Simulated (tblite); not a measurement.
Geometry relaxation, with input and output: C₃H₇ClOSi₂ (part 1 of 2)

- system: C₃H₇ClOSi₂
- method: GFN2-xTB geometry optimisation, gas phase (tblite 0.8.0)

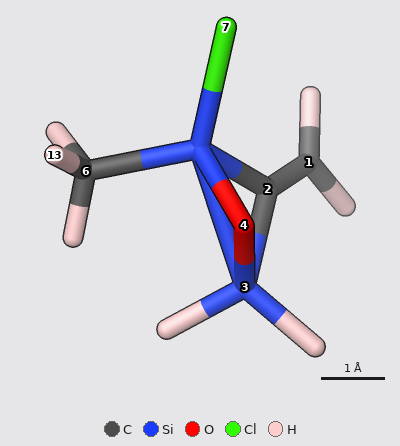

Fig. 1: The structure as given in the input (stick view, seen at a tilt; atoms are numbered from 1 in the order of the input).

### Results in brief

| quantity | value |
| --- | --- |
| outcome | converged |
| total energy | −602.2179 eV |
| hardware | 1 CPU thread, shared host |
| wall time | 0.84 s |
| peak memory | 0.18 GiB |

### Input file
```
{"job": {"kind": "relax", "xc": "GFN2-xTB", "basis": "xTB"}, "charge": 0, "multiplicity": 1}
C     -2.231000     0.664400     0.408900
C     -1.082000     0.325300    -0.130500
Si    -0.374000    -0.872700    -1.337400
O      0.766200     0.378400    -1.711100
Si     0.703200     0.772900    -0.021700
C      1.750900    -0.415400     0.939900
Cl     1.102900     2.793400     0.349000
H     -3.155300     0.149600     0.102400
H     -2.348200     1.452400     1.156000
H     -1.321300    -1.186400    -2.418900
H      0.179500    -2.104200    -0.790500
H      1.600400    -0.353200     2.040400
H      2.801700    -0.139500     0.752900
H      1.606400    -1.465600     0.638300
```

The first line tells a small driver script what to run in tblite; the rest is the geometry in Å.

Command:
```bash
OMP_NUM_THREADS=1 python <driver script> task.json out
```

### What the program printed
```
step      E/eV     max force
  0    -601.10041    3.174
  1    -601.42589    1.663
  2    -601.54949    1.012
  3    -601.61251    0.977
  4    -601.69527    0.988
  5    -601.77085    0.659
  6    -601.79436    0.518
  7    -601.82134    0.369
  8    -601.84183    0.435
  9    -601.86903    0.446
 10    -601.89332    0.443
 11    -601.91662    0.516
 12    -601.93752    0.488
 13    -601.95759    0.387
 14    -601.97545    0.340
 15    -601.99075    0.309
 16    -602.00548    0.343
 17    -602.02096    0.301
 18    -602.03507    0.380
 19    -602.04633    0.373
 20    -602.05665    0.260
 21    -602.06795    0.308
 22    -602.07994    0.283
 23    -602.09186    0.334
 24    -602.10400    0.297
 25    -602.11775    0.353
 26    -602.13304    0.395
 27    -602.14605    0.288
 28    -602.15399    0.231
 29    -602.15971    0.213
 30    -602.16587    0.265
 31    -602.17145    0.194
 32    -602.17243    0.359
 33    -602.17928    0.156
 34    -602.18184    0.151
 35    -602.18561    0.151
 36    -602.18877    0.206
 37    -602.19189    0.155
 38    -602.19361    0.090
 39    -602.19466    0.102
 40    -602.19569    0.100
 41    -602.19673    0.082
 42    -602.19759    0.078
 43    -602.19821    0.063
 44    -602.19877    0.076
 45    -602.19943    0.072
 46    -602.20020    0.064
 47    -602.20090    0.067
 48    -602.20153    0.062
 49    -602.20223    0.073
 50    -602.20309    0.093
 51    -602.20405    0.087
 52    -602.20493    0.071
 53    -602.20561    0.075
 54    -602.20615    0.079
 55    -602.20665    0.072
 56    -602.20714    0.070
 57    -602.20770    0.083
 58    -602.20837    0.089
 59    -602.20907    0.087
 60    -602.20965    0.062
 61    -602.21008    0.048
 62    -602.21052    0.058
 63    -602.21106    0.089
 64    -602.21167    0.091
 65    -602.21214    0.056
 66    -602.21243    0.042
 67    -602.21267    0.037
 68    -602.21293    0.044
 69    -602.21320    0.043
 70    -602.21340    0.028
 71    -602.21353    0.025
 72    -602.21364    0.031
 73    -602.21376    0.032
 74    -602.21387    0.022
 75    -602.21395    0.022
 76    -602.21399    0.016
 77    -602.21403    0.015
 78    -602.21406    0.015
 79    -602.21411    0.021
 80    -602.21418    0.024
 81    -602.21425    0.027
 82    -602.21431    0.023
 83    -602.21435    0.020
 84    -602.21439    0.019
 85    -602.21444    0.020
 86    -602.21450    0.028
 87    -602.21460    0.031
 88    -602.21470    0.027
 89    -602.21480    0.028
 90    -602.21490    0.028
 91    -602.21500    0.025
 92    -602.21508    0.022
 93    -602.21514    0.017
 94    -602.21517    0.018
 95    -602.21521    0.018
 96    -602.21526    0.022
 97    -602.21537    0.029
 98    -602.21553    0.035
 99    -602.21575    0.038
100    -602.21604    0.036
101    -602.21632    0.029
102    -602.21649    0.023
103    -602.21656    0.020
104    -602.21642    0.056
105    -602.21663    0.021
106    -602.21667    0.021
107    -602.21690    0.035
108    -602.21701    0.027
109    -602.21722    0.031
110    -602.21733    0.028
111    -602.21739    0.022
112    -602.21747    0.019
113    -602.21756    0.023
114    -602.21767    0.026
115    -602.21778    0.016
116    -602.21784    0.013
117    -602.21785    0.026
118    -602.21786    0.014
119    -602.21788    0.009
```

### Trajectory as extended XYZ (Å, eV, eV/Å), 16 of the 120 frames kept, from step=0 to step=119
```
14
Properties=species:S:1:pos:R:3:forces:R:3 step=0 energy=-601.10041
C    -2.2310    0.6644    0.4089   -0.8910  -0.1280   0.0820
C    -1.0820    0.3253   -0.1305   -0.6680  -0.2010   1.4230
Si   -0.3740   -0.8727   -1.3374   -0.7730  -0.4300  -2.7910
O     0.7662    0.3784   -1.7111   -0.5100  -1.4050   1.8280
Si    0.7032    0.7729   -0.0217    0.8450   2.9770  -0.7040
C     1.7509   -0.4154    0.9399    1.0390  -0.4630   1.0840
Cl    1.1029    2.7934    0.3490   -0.0490  -1.0320  -0.2620
H    -3.1553    0.1496    0.1024    0.4370   0.3750   0.2100
H    -2.3482    1.4524    1.1560    0.0950  -0.2340  -0.3590
H    -1.3213   -1.1864   -2.4189    0.4730   0.1640   0.0050
H     0.1795   -2.1042   -0.7905    0.0750   0.0630  -0.0960
H     1.6004   -0.3532    2.0404    0.0610   0.0000  -0.7990
H     2.8017   -0.1395    0.7529   -0.2900  -0.3080   0.1730
H     1.6064   -1.4656    0.6383    0.1560   0.6200   0.2050
14
Properties=species:S:1:pos:R:3:forces:R:3 step=8 energy=-601.84183
C    -2.2545    0.6378    0.4389    0.0810  -0.0520  -0.0020
C    -1.0847    0.2018    0.0094   -0.0540   0.1660   0.0340
Si   -0.5100   -0.8889   -1.4238    0.2630  -0.0580  -0.1460
O     0.7660    0.2053   -1.5566   -0.3890   0.0430   0.1640
Si    0.7086    0.8296    0.0097    0.1240   0.0870  -0.1610
C     1.8221   -0.3511    0.9830   -0.1090   0.0820  -0.0240
Cl    1.1519    2.7877    0.2756   -0.0820  -0.3600  -0.2300
H    -3.1709    0.1748    0.1183   -0.1740  -0.0540  -0.0190
H    -2.3584    1.4573    1.1294    0.0250   0.0600   0.1200
H    -1.3128   -1.1430   -2.6076    0.1680   0.2580  -0.0060
H     0.1476   -2.0745   -0.8838   -0.1810  -0.2340  -0.1400
H     1.6147   -0.3121    2.0401    0.1460   0.0500   0.2540
H     2.8729   -0.1692    0.8045    0.1300   0.1070   0.1020
H     1.6068   -1.3558    0.6408    0.0510  -0.0950   0.0550
14
Properties=species:S:1:pos:R:3:forces:R:3 step=16 energy=-602.00548
C    -2.2744    0.6192    0.4657    0.0740  -0.1360   0.0850
C    -1.1153    0.1361    0.0509   -0.0490   0.0340  -0.1250
Si   -0.5568   -0.9178   -1.4398    0.1070   0.0130  -0.1710
O     0.7097    0.1725   -1.5274   -0.0090  -0.2100   0.1820
Si    0.6797    0.7702    0.0329    0.2070   0.0450  -0.0460
C     1.8607   -0.3019    1.0521    0.0370  -0.1450   0.0830
Cl    1.1617    2.7100    0.0495   -0.0550   0.0330  -0.0410
H    -3.2146    0.1912    0.1574   -0.0710  -0.0400  -0.0660
H    -2.3513    1.4341    1.1684    0.0560   0.0360   0.0660
H    -1.1913   -0.9041   -2.7441   -0.0680   0.0640   0.0580
H    -0.0227   -2.2317   -1.0554   -0.1290   0.1590  -0.0280
H     1.7112   -0.2498    2.1187   -0.1940   0.1540   0.2370
H     2.9112   -0.0994    0.8901    0.0900   0.2110  -0.2130
H     1.6915   -1.3290    0.7589    0.0040  -0.2170  -0.0210
14
Properties=species:S:1:pos:R:3:forces:R:3 step=24 energy=-602.10400
C    -2.2654    0.5579    0.5082    0.0750   0.1560  -0.1250
C    -1.1200    0.1394   -0.0023   -0.1800  -0.1940  -0.1340
Si   -0.5951   -0.8848   -1.5252    0.0910  -0.0610  -0.1610
O     0.8215   -0.0087   -1.4542   -0.1540  -0.1790  -0.0790
Si    0.6960    0.6825    0.0567   -0.0040   0.0220  -0.2520
C     1.8870   -0.2857    1.1469    0.0430   0.0740   0.0180
Cl    1.1135    2.6261   -0.1562    0.0170   0.0940   0.0890
H    -3.2262    0.1854    0.1796    0.0810  -0.0500   0.0200
H    -2.2945    1.3461    1.2431   -0.0630  -0.0300   0.1940
H    -1.1838   -0.6457   -2.8382    0.0160   0.0020   0.1740
H    -0.2720   -2.2809   -1.2156   -0.0980   0.1460  -0.0430
H     1.7217   -0.1216    2.2015    0.0520   0.0190   0.1380
H     2.8880    0.0392    0.8912    0.2020  -0.0170   0.1390
H     1.8286   -1.3496    0.9423   -0.0800   0.0190   0.0220
14
Properties=species:S:1:pos:R:3:forces:R:3 step=32 energy=-602.17243
C    -2.2308    0.5064    0.5142   -0.0460   0.0720   0.0770
C    -1.1159    0.1418   -0.0949   -0.1740  -0.1850  -0.0030
Si   -0.6671   -0.8654   -1.6524   -0.0920   0.0240   0.2600
O     0.8675   -0.2995   -1.4125    0.3190   0.1630  -0.0200
Si    0.7396    0.5667    0.0121   -0.1690  -0.0540  -0.0780
C     1.9516   -0.1898    1.2499   -0.0460   0.0090  -0.0150
Cl    1.0686    2.5181   -0.3239    0.0850   0.0480  -0.0110
H    -3.2188    0.1800    0.2102    0.1830  -0.0550  -0.0930
H    -2.2277    1.1712    1.3633    0.0370   0.0560   0.1200
H    -1.1841   -0.3693   -2.9045   -0.0520   0.0370  -0.1930
H    -0.6122   -2.2996   -1.4490   -0.0650  -0.1240  -0.0480
H     1.7461    0.0602    2.2835   -0.0740   0.1420  -0.0120
H     2.9565    0.1476    1.0153    0.0430  -0.0320   0.0380
H     1.9261   -1.2689    1.1666    0.0520  -0.1000  -0.0230
14
Properties=species:S:1:pos:R:3:forces:R:3 step=40 energy=-602.19569
C    -2.2173    0.4897    0.5376    0.0340   0.0020   0.0080
C    -1.1129    0.1162   -0.0864   -0.0150  -0.0500  -0.0250
Si   -0.6864   -0.8623   -1.6674   -0.0280   0.0370   0.0520
O     0.8734   -0.3403   -1.4169    0.0150   0.0300  -0.0060
Si    0.7462    0.5370   -0.0019   -0.0180  -0.0360  -0.0570
C     1.9584   -0.1674    1.2665   -0.0220  -0.0030  -0.0090
Cl    1.0887    2.4875   -0.3618    0.0420  -0.0150  -0.0040
H    -3.1961    0.1731    0.1994    0.0750   0.0090   0.0650
H    -2.1995    1.1280    1.4111   -0.0290  -0.0260  -0.0330
H    -1.1682   -0.3151   -2.9227   -0.0080   0.0090  -0.0350
H    -0.7261   -2.3112   -1.5429    0.0210   0.0110  -0.0010
H     1.7089    0.1503    2.2723   -0.0090  -0.0050   0.0210
H     2.9708    0.1661    1.0561   -0.0210   0.0310  -0.0170
H     1.9593   -1.2521    1.2348   -0.0380   0.0060   0.0410
14
Properties=species:S:1:pos:R:3:forces:R:3 step=48 energy=-602.20153
C    -2.1978    0.4702    0.5559    0.0080   0.0140  -0.0060
C    -1.1035    0.1024   -0.0881   -0.0270   0.0050  -0.0320
Si   -0.7063   -0.8537   -1.6866    0.0600   0.0120   0.0120
O     0.8675   -0.3540   -1.4443   -0.0130  -0.0040   0.0400
Si    0.7568    0.5138   -0.0261   -0.0400  -0.0020   0.0120
C     1.9455   -0.1535    1.2817   -0.0140  -0.0220  -0.0040
Cl    1.1295    2.4562   -0.3858    0.0270   0.0360  -0.0270
H    -3.1786    0.1551    0.2270    0.0180  -0.0060   0.0490
H    -2.1756    1.1039    1.4319    0.0100  -0.0330  -0.0140
H    -1.1649   -0.2824   -2.9396   -0.0370   0.0120  -0.0260
H    -0.7595   -2.3031   -1.5866    0.0180  -0.0080   0.0020
H     1.6836    0.1946    2.2748   -0.0210   0.0360  -0.0160
H     2.9542    0.1882    1.0668    0.0020  -0.0440   0.0220
H     1.9485   -1.2382    1.2968    0.0110   0.0030  -0.0120
14
Properties=species:S:1:pos:R:3:forces:R:3 step=56 energy=-602.20714
C    -2.1814    0.4497    0.5716   -0.0230   0.0080   0.0310
C    -1.1048    0.1102   -0.1144    0.0150   0.0160   0.0370
Si   -0.7086   -0.8451   -1.7126    0.0480   0.0100   0.0330
O     0.8646   -0.3520   -1.4596    0.0340  -0.0330  -0.0330
Si    0.7562    0.5173   -0.0439    0.0020  -0.0140  -0.0310
C     1.9193   -0.1449    1.2907   -0.0120  -0.0100  -0.0040
Cl    1.1971    2.4414   -0.4180   -0.0050   0.0640  -0.0270
H    -3.1703    0.1196    0.2879    0.0030  -0.0050  -0.0090
H    -2.1316    1.0748    1.4516   -0.0030  -0.0110   0.0160
H    -1.1865   -0.2655   -2.9557   -0.0060   0.0000  -0.0150
H    -0.7444   -2.2947   -1.6122   -0.0090  -0.0130  -0.0120
H     1.6414    0.2457    2.2638    0.0060  -0.0160   0.0120
H     2.9389    0.1719    1.0885   -0.0150  -0.0170   0.0010
H     1.9094   -1.2287    1.3403   -0.0340   0.0200   0.0000
```

Hardware: one thread of Arm Neoverse V2. The machine was shared with other jobs.
